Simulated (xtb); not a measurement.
**Run report: C3H10NO3Ta, energy and gradient calculation**

C3H10NO3Ta (Ta(NH)(OMe)3), computed with GFN1-xTB (xtb 6.7.1).

The geometry was optimised with GFN1-xTB.

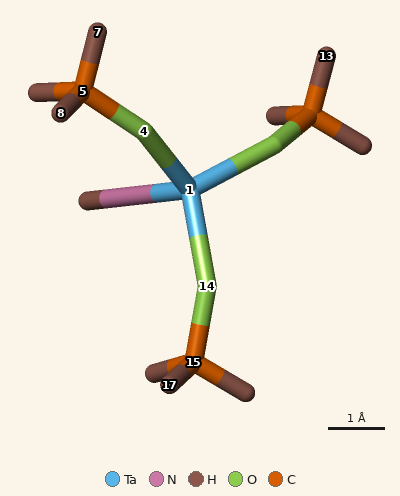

*The input geometry (stick view, seen at a tilt; atoms are numbered from 1 in the order of the input). Sticks mark near contacts.*

Bond lengths as drawn: C–H 1.10 Å, C–O 1.39 Å, H–N 1.01 Å, N–Ta 1.78 Å and O–Ta 1.85 Å.

## Input (start.xyz)
```
18

Ta     0.00005     0.00487    -0.10929
N      0.04621    -0.03055     1.67376
H      0.07278    -0.05172     2.68577
O      1.55977    -0.82105    -0.67733
C      2.75221    -1.46389    -0.37826
H      2.87828    -1.57162     0.71356
H      3.61410    -0.89804    -0.76724
H      2.78088    -2.47034    -0.82605
O     -0.07871     1.79624    -0.58118
C     -0.12284     3.13090    -0.20514
H     -0.09600     3.23110     0.89434
H     -1.04424     3.61322    -0.56947
H      0.73397     3.68627    -0.61956
O     -1.52365    -0.93173    -0.59782
C     -2.65257    -1.65232    -0.23614
H     -2.73784    -1.72505     0.86251
H     -2.61523    -2.67533    -0.64409
H     -3.56718    -1.17099    -0.61835
```

Machine: 1 thread of Intel Xeon @ 2.70GHz, 189 GiB of memory available, shared host.

Run as:
```bash
xtb start.xyz --grad --uhf 0 --acc 10 --gfn 1 --parallel 1 > run.log 2> xtb.err
```

## Output
```
* xtb version 6.7.1
   ID    Z sym.   atoms
    1   73 Ta     1
    2    7 N      2
    3    1 H      3, 6-8, 11-13, 16-18
    4    8 O      4, 9, 14
    5    6 C      5, 10, 15

           -------------------------------------------------
          |                Calculation Setup                |
           -------------------------------------------------

          program call               : xtb start.xyz --grad --uhf 0 --acc 10 --gfn 1 --parallel 1
          coordinate file            : start.xyz
          omp threads                :                     1

           -------------------------------------------------
          |                 G F N 1 - x T B                 |
           -------------------------------------------------

      * Hamiltonian:
        H0-scaling (s, p, d)           1.850000    2.250000    2.000000
        zeta-weighting                 0.000000
      * Dispersion:
        s8                             2.400000
        a1                             0.630000
        a2                             5.000000
        s9                             0.000000
      * Repulsion:
        kExp                           1.500000
        rExp                           1.000000
      * Coulomb:
        alpha                          2.000000
        third order                    atomic
        anisotropic                    false
      * Halogen bond correction:
        rad-scale                      1.300000
        damping                        0.440000

          ...................................................
          :                      SETUP                      :
          :.................................................:
          :  # basis functions                  58          :
          :  # atomic orbitals                  57          :
          :  # shells                           37          :
          :  # electrons                        50          :
          :  # halogen bonds                     0          :
          :  max. iterations                   250          :
          :  Hamiltonian                  GFN1-xTB          :
          :  restarted?                      false          :
          :  GBSA solvation                  false          :
          :  PC potential                    false          :
          :  electronic temp.          300.0000000     K    :
          :  accuracy                   10.0000000          :
          :  -> integral cutoff          0.2000000E+02      :
          :  -> integral neglect         0.1000000E-06      :
          :  -> SCF convergence          0.1000000E-04 Eh   :
          :  -> wf. convergence          0.2000000E-03 e    :
          :  Broyden damping             0.4000000          :
          :  net charge                          0          :
          :  unpaired electrons                  0          :
          ...................................................

 iter      E             dE          RMSdq      gap      omega  full diag
   1    -31.2904362 -0.312904E+02  0.726E+00    4.08       0.0  T
   2    -31.3430117 -0.525755E-01  0.457E+00    4.87       1.0  T
   3    -31.2869451  0.560666E-01  0.273E+00    3.92       1.0  T
   4    -31.3603666 -0.734215E-01  0.649E-01    4.63       1.0  T
   5    -31.3646553 -0.428878E-02  0.709E-02    4.44       1.0  T
   6    -31.3646893 -0.339781E-04  0.486E-02    4.46       1.0  T
   7    -31.3647123 -0.229959E-04  0.629E-03    4.45       3.7  T
   8    -31.3647125 -0.210777E-06  0.302E-03    4.45       7.8  T
   9    -31.3647126 -0.713845E-07  0.279E-04    4.45      84.6  T
  10    -31.3647126 -0.751289E-09  0.400E-05    4.45     589.2  T

   *** convergence criteria satisfied after 10 iterations ***

         #    Occupation            Energy/Eh            Energy/eV
      -------------------------------------------------------------
         1        2.0000           -0.7719145             -21.0049
       ...           ...                  ...                  ...
        19        2.0000           -0.4482986             -12.1988
        20        2.0000           -0.4381663             -11.9231
        21        2.0000           -0.4271362             -11.6230
        22        2.0000           -0.4271038             -11.6221
        23        2.0000           -0.4216681             -11.4742
        24        2.0000           -0.3706504             -10.0859
        25        2.0000           -0.3706321             -10.0854 (HOMO)
        26                         -0.2069782              -5.6322 (LUMO)
        27                         -0.2068154              -5.6277
        28                         -0.1586597              -4.3173
        29                         -0.1583079              -4.3078
        30                         -0.1342133              -3.6521
       ...                                ...                  ...
        57                          0.8399204              22.8554
      -------------------------------------------------------------
                  HL-Gap            0.1636538 Eh            4.4532 eV
             Fermi-level           -0.2888052 Eh           -7.8588 eV

 SCC (total)                   0 d,  0 h,  0 min,  0.041 sec
 SCC setup                      ...        0 min,  0.000 sec (  0.455%)
 Dispersion                     ...        0 min,  0.000 sec (  0.281%)
 classical contributions        ...        0 min,  0.000 sec (  0.106%)
 integral evaluation            ...        0 min,  0.010 sec ( 23.990%)
 iterations                     ...        0 min,  0.010 sec ( 23.808%)
 molecular gradient             ...        0 min,  0.021 sec ( 50.304%)
 printout                       ...        0 min,  0.000 sec (  1.017%)

         :::::::::::::::::::::::::::::::::::::::::::::::::::::
         ::                     SUMMARY                     ::
         :::::::::::::::::::::::::::::::::::::::::::::::::::::
         :: total energy             -31.124471216085 Eh    ::
         :: gradient norm              0.000059432447 Eh/a0 ::
         :: HOMO-LUMO gap              4.453246893756 eV    ::
         ::.................................................::
         :: SCC energy               -31.364712606448 Eh    ::
         :: -> electrostatic           0.193493808825 Eh    ::
         :: repulsion energy           0.246384610424 Eh    ::
         :: dispersion energy         -0.006143220060 Eh    ::
         :: halogen bond corr.         0.000000000000 Eh    ::
         :: add. restraining           0.000000000000 Eh    ::
         :: total charge              -0.000000000000 e     ::
         :::::::::::::::::::::::::::::::::::::::::::::::::::::

           -------------------------------------------------
          |                Property Printout                |
           -------------------------------------------------

    * Orbital Energies and Occupations

         #    Occupation            Energy/Eh            Energy/eV
      -------------------------------------------------------------
         1        2.0000           -0.7719145             -21.0049
       ...           ...                  ...                  ...
        13        2.0000           -0.5442596             -14.8101
        14        2.0000           -0.5423695             -14.7586
        15        2.0000           -0.5358114             -14.5802
        16        2.0000           -0.5357864             -14.5795
        17        2.0000           -0.4576296             -12.4527
        18        2.0000           -0.4483165             -12.1993
        19        2.0000           -0.4482986             -12.1988
        20        2.0000           -0.4381663             -11.9231
        21        2.0000           -0.4271362             -11.6230
        22        2.0000           -0.4271038             -11.6221
        23        2.0000           -0.4216681             -11.4742
        24        2.0000           -0.3706504             -10.0859
        25        2.0000           -0.3706321             -10.0854 (HOMO)
        26                         -0.2069782              -5.6322 (LUMO)
        27                         -0.2068154              -5.6277
        28                         -0.1586597              -4.3173
        29                         -0.1583079              -4.3078
        30                         -0.1342133              -3.6521
        31                         -0.1210154              -3.2930
        32                         -0.1141155              -3.1052
        33                         -0.1141001              -3.1048
        34                         -0.0581243              -1.5816
        35                         -0.0545686              -1.4849
        36                         -0.0545550              -1.4845
       ...                                ...                  ...
        57                          0.8399204              22.8554
      -------------------------------------------------------------
                  HL-Gap            0.1636538 Eh            4.4532 eV
             Fermi-level           -0.2888052 Eh           -7.8588 eV

  Mulliken/CM5 charges         n(s)   n(p)   n(d)
     1Ta    1.57921  2.56607   0.521  0.526  2.374
     2N    -0.66330 -1.22533   1.557  4.106  0.000
     3H     0.21581  0.39936   0.784  0.000  0.000
     4O    -0.60596 -0.86054   1.669  4.937  0.000
     5C     0.19718  0.07595   0.954  2.849  0.000
     6H     0.01119  0.06906   0.989  0.000  0.000
     7H     0.01017  0.06773   0.990  0.000  0.000
     8H     0.01018  0.06775   0.990  0.000  0.000
     9O    -0.60599 -0.86052   1.669  4.937  0.000
    10C     0.19716  0.07592   0.954  2.849  0.000
    11H     0.01121  0.06910   0.989  0.000  0.000
    12H     0.01017  0.06773   0.990  0.000  0.000
    13H     0.01015  0.06771   0.990  0.000  0.000
    14O    -0.60589 -0.86047   1.669  4.937  0.000
    15C     0.19717  0.07594   0.954  2.849  0.000
    16H     0.01120  0.06909   0.989  0.000  0.000
    17H     0.01016  0.06772   0.990  0.000  0.000
    18H     0.01017  0.06773   0.990  0.000  0.000

Wiberg/Mayer (AO) data.
largest (>0.10) Wiberg bond orders for each atom

 ---------------------------------------------------------------------------
     #   Z sym  total        # sym  WBO       # sym  WBO       # sym  WBO
 ---------------------------------------------------------------------------
     1  73 Ta   5.275 --     2 N    2.147    14 O    0.938     4 O    0.938
                             9 O    0.938
     2   7 N    3.169 --     1 Ta   2.147     3 H    0.880
     3   1 H    0.960 --     2 N    0.880
     4   8 O    2.052 --     5 C    0.977     1 Ta   0.938
     5   6 C    3.937 --     4 O    0.977     8 H    0.974     7 H    0.974
                             6 H    0.965
     6   1 H    1.009 --     5 C    0.965
     7   1 H    1.011 --     5 C    0.974
     8   1 H    1.011 --     5 C    0.974
     9   8 O    2.052 --    10 C    0.977     1 Ta   0.938
    10   6 C    3.937 --     9 O    0.977    13 H    0.974    12 H    0.974
                            11 H    0.965
    11   1 H    1.009 --    10 C    0.965
    12   1 H    1.011 --    10 C    0.974
    13   1 H    1.011 --    10 C    0.974
    14   8 O    2.052 --    15 C    0.977     1 Ta   0.938
    15   6 C    3.937 --    14 O    0.977    18 H    0.974    17 H    0.974
                            16 H    0.965
    16   1 H    1.009 --    15 C    0.965
    17   1 H    1.011 --    15 C    0.974
    18   1 H    1.011 --    15 C    0.974
 ---------------------------------------------------------------------------

Topologies differ in total number of bonds
Writing topology from bond orders to xtbtopo.mol

 dipole moment from electron density (au)
     X       Y       Z
   0.0002  -0.0049   0.0397  total (Debye):    0.102

           -------------------------------------------------
          | TOTAL ENERGY              -31.124471216085 Eh   |
          | GRADIENT NORM               0.000059432447 Eh/α |
          | HOMO-LUMO GAP               4.453246893756 eV   |
           -------------------------------------------------

------------------------------------------------------------------------
------------------------------------------------------------------------
 total:
 *  cpu-time:     0 d,  0 h,  0 min,  0.061 sec
 * ratio c/w:     0.958 speedup
 SCF:
 *  cpu-time:     0 d,  0 h,  0 min,  0.040 sec
 * ratio c/w:     0.962 speedup
```

## Standard error
```
normal termination of xtb
```

## Key numbers

- outcome: converged
- electrons treated: 50
- total energy: −31.124471 hartree
- dispersion energy: −0.006143 hartree
- basis functions: 58
- largest force: 0.002 eV/Å
- HOMO: −10.09 eV
- LUMO: −5.63 eV
- dipole moment: 0.10 D
- peak memory: 0.072 GiB

## Notes

Settings chosen away from the usual ones: method = gfn1-xtb; task = gradient; x = {"accuracy": 10}; geo = {"prev": "A"}. These settings are looser than, or depart from, a standard set-up, so the numbers are not reference values for this system.
